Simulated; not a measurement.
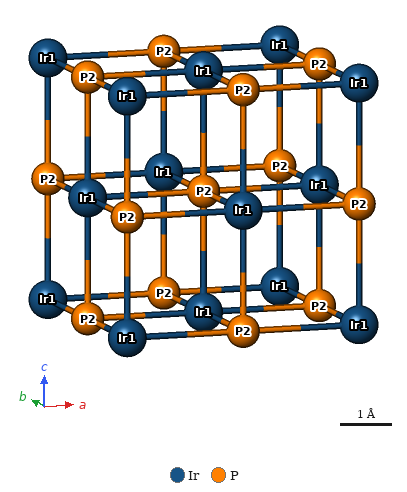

Figure 1. The structure as given in the input (ball-and-stick view of the cell 4 times as large as that of the calculation, set on its symmetry axes, seen slightly off an axis; atoms are numbered from 1 in the order of the input). An atom can appear more than once, as a periodic image. Near neighbours in the periodic cell (some may lie outside the picture): Ir has 6 P at 2.43 Å; P has 6 Ir at 2.43 Å.

## IrP: a failed or faulty run and its cure

System: IrP (Fm-3m, 2 atoms in the cell).
Method of run A: DFT, LDA, all-electron datasets made for the crystal.

Text and figures count atoms from 1; the logs count them from 0 in places.

Input file, run A:
```yaml
crystal:
  lattice:
    - [0.0, 2.4263656764, 2.4263656764]
    - [2.4263656764, 0.0, 2.4263656764]
    - [2.4263656764, 2.4263656764, 0.0]
  atoms:
    - { symbol: Ir, position: [0.0, 0.0, 0.0] }
    - { symbol: P, position: [0.5, 0.5, 0.5] }
kpoints:
  mp_grid: { grid: [14, 14, 14] }
scf:
  occupations: { method: fermi_dirac, width: 0.08 }
  max_iter: 50
hamiltonian:
  xc: lda
  pseudopotentials: { kind: all_electron, datasets: crystal }
output:
  forces: true
  stress: true
  eigenvalues: true
basis:
  ENCUT: 0.3
```

Command:
```bash
dft run input.yaml --threads 1 --pin off --max-ram 2048MiB --backend cpu --events-out ev --progress --plain --runs-dir out
```

Hardware: 1 thread of Arm Neoverse V1, 112 GiB of memory available, shared host.

Output (run A):
```
Error: YAML parse error: error: line 22 column 3: unknown field `ENCUT`, expected one of ecutwfc, ecutrho_ratio, smooth_cutoff_half_width, xc_grid, low_memory, fft_grid_basis, precision, gaussian, splines
  --> <input>:22:3
   |
20 |   eigenvalues: true
21 | basis:
22 |   ENCUT: 0.3
   |   ^ unknown field `ENCUT`, expected one of ecutwfc, ecutrho_ratio, smooth_cutoff_half_width, xc_grid, low_memory, fft_grid_basis, precision, gaussian, splines
```

**What should be changed in this input?**

The input was spoiled on purpose: a keyword of another program (`basis.ENCUT`). The program refused the input: “YAML parse error: error: line 22 column 3: unknown field `ENCUT`, expected one of ecutwfc, ecutrho_ratio, smooth_cutoff_half_width, xc_grid, low_memory, fft_grid_basis, precision, gaussian, splines --> <input>:22:3 | 20 | eigenvalues: true 21 | basis: 22 | ENCUT: 0.3 | ^ unknown field `ENCUT`, expected one of ecutwfc, …”

A run of the same system that converges differs from this input as follows (lines with − go, lines with + come):
```diff
-  max_iter: 50
-basis:
-  ENCUT: 0.3
```

Output, shortened to warnings, some set-up lines, iterations and results (run B):
```
Basis set: ecut = 280 eV, 307 PW (Γ)
Symmetry: 48 space group operations
k-points: 104 of 2744
Initial density: superposition of atomic densities (neutral atoms: chi_scale 0, normalization atom)
[...]
SCF iter   1: F=—  HF=-494034.016672 eV  |F-HF|=—  |Δ(HF+E_count)|=         —  Δρ=8.89e-2  dr2=2.63e0  ethr=8.68e-3  ⟨swp⟩=3.0  Hψ=8113  notcnv=0
SCF iter   2: F=—  HF=-494033.548814 eV  |F-HF|=—  |Δ(HF+E_count)|=   4.68e-1  Δρ=3.60e-2  dr2=3.65e-1  ethr=8.68e-3  ⟨swp⟩=2.1  Hψ=3133  notcnv=0
SCF iter   3: F=—  HF=-494033.432974 eV  |F-HF|=—  |Δ(HF+E_count)|=   1.16e-1  Δρ=9.91e-3  dr2=2.96e-2  ethr=1.18e-4  ⟨swp⟩=2.2  Hψ=7091  notcnv=0  defer=6
SCF iter   4: F=—  HF=-494033.468302 eV  |F-HF|=—  |Δ(HF+E_count)|=   3.53e-2  Δρ=7.45e-3  dr2=2.04e-2  ethr=1.15e-4  ⟨swp⟩=3.0  Hψ=3535  notcnv=0  defer=2
SCF iter   5: F=—  HF=-494033.465992 eV  |F-HF|=—  |Δ(HF+E_count)|=   2.31e-3  Δρ=3.56e-3  dr2=4.59e-3  ethr=7.96e-5  ⟨swp⟩=3.0  Hψ=3710  notcnv=0
SCF iter   6: F=—  HF=-494033.466770 eV  |F-HF|=—  |Δ(HF+E_count)|=   7.79e-4  Δρ=1.32e-3  dr2=6.47e-4  ethr=1.79e-5  ⟨swp⟩=2.0  Hψ=2764  notcnv=0  defer=2
SCF iter   7: F=—  HF=-494033.466723 eV  |F-HF|=—  |Δ(HF+E_count)|=   4.76e-5  Δρ=3.92e-4  dr2=5.29e-5  ethr=2.53e-6  ⟨swp⟩=2.0  Hψ=3293  notcnv=0  defer=2
SCF iter   8: F=—  HF=-494033.466722 eV  |F-HF|=—  |Δ(HF+E_count)|=   1.13e-6  Δρ=1.21e-4  dr2=4.98e-6  ethr=2.06e-7  ⟨swp⟩=2.1  Hψ=2771  notcnv=0  defer=2
SCF iter   9: F=-494033.466721 eV  HF=-494033.466721 eV  |F-HF|=1.51e-8  |Δ(HF+E_count)|=   4.06e-7  Δρ=1.16e-5  dr2=3.10e-8  ethr=1.94e-8  ⟨swp⟩=3.0  Hψ=3039  notcnv=0
SCF 1 converged in 9 iterations: F = -494033.466720 eV  dr2 = 3.10e-8
  Residual-converged pass: ⟨swp⟩=4.0  Hψ=4427  notcnv=0  max |occ|·‖R‖ = 5.3e-6 eV (tolerance 5.3e-6 eV)  dr2=2.86e-8  dr2_onsite=1.40e-8  max |Δocc| = 8.8e-9
SCF converged after 9 iterations
Free energy (F): -494033.466720 eV
Harris-Foulkes:  -494033.466720 eV  (|F-HF|=1.51e-8)
Internal energy: -494033.440748 eV  (E = F + TS)
E sigma→0 (E₀):  -494033.453734 eV
Entropy (-TS):   -0.025972 eV (-12.986 meV/atom)
Past the cutoff: the bands carry plane waves up to 1.75 times it, of which those up to 1.5 times it add -0.000288 eV an atom, each by itself; the spheres take 0.000233 eV an atom off the energy for waves past 1.75 times it
By the cutoff:   a pressure is off by up to 0.008 GPa (1.2 times the spheres' own share and the shells' term, over an atom's volume, and 0.004 GPa: a bound that held against runs at twice the plane waves)
Past the cutoffs: a stress includes 0.0040 GPa for waves and charges beyond them, in addition to the slope of what the spheres take
In the spheres:  the bands' charges fall short by 7.4e-7 e at most (sound up to 1e-3), those of shells solved beside the bands by 7.0e-9 e (sound up to 5e-4)
Fermi energy:    21.427934 eV
--- Per-component energies (eV) ---
  E_band       = -70.628165
  E_kinetic    = 309.895630
  E_local      = -2082.664001  (includes V_loc(G=0)·N_el)
  E_nonlocal   = 144.736304
  E_hartree    = 1038.479371
  E_xc         = -137.008096
  E_vxc        = -176.857513  (∫ρ·V_xc dr)
  E_paw        = -498607.061384  (= ΣΔE_a)
  E_vpaw       = -9473.008200  (= ΣTr[D̂ρ^β])
  E_ewald      = -3830.121256
  E_smearing   = -0.025972  (= −TS)
  E_closure    = 9130.302684  (closes the sum)
  Σ components = -494033.466720   (vs F -494033.466720, Δ=0.00e0)
  The terms above E_closure are by the made datasets' own strengths, without shells solved beside the bands.
--- Forces (eV/Å), atoms counted from 1 ---
  atom   1  Ir    -0.00000000     0.00000000     0.00000000
  atom   2  P      0.00000000    -0.00000000    -0.00000000
  max |Σ_I F_I| component: 1.81e-29 eV/Å
--- Stress (GPa, compression-positive) ---
        0.061753      -0.000000       0.000000
       -0.000000       0.061753      -0.000000
        0.000000       0.000000       0.061753
  P = ⅓ Tr σ = 0.0618 GPa (0.618 kbar)
  It holds what live shells' own plane waves past their cutoff add
```

The two runs side by side:

| quantity | run A | run B |
| --- | --- | --- |
| outcome | refused | converged |
| free energy per atom (eV) | – | −247016.7334 |
| pressure (GPa) | – | 0.06 |
| volume per atom (Å³) | – | 14.28 |
| largest force (eV/Å) | – | 0.000 |
| SCF iterations | – | 9 |
| irreducible k-points | – | 104 |
| plane waves at Γ | – | 307 |

Notes on run B: Spin–orbit coupling is left out, which matters for Ir.
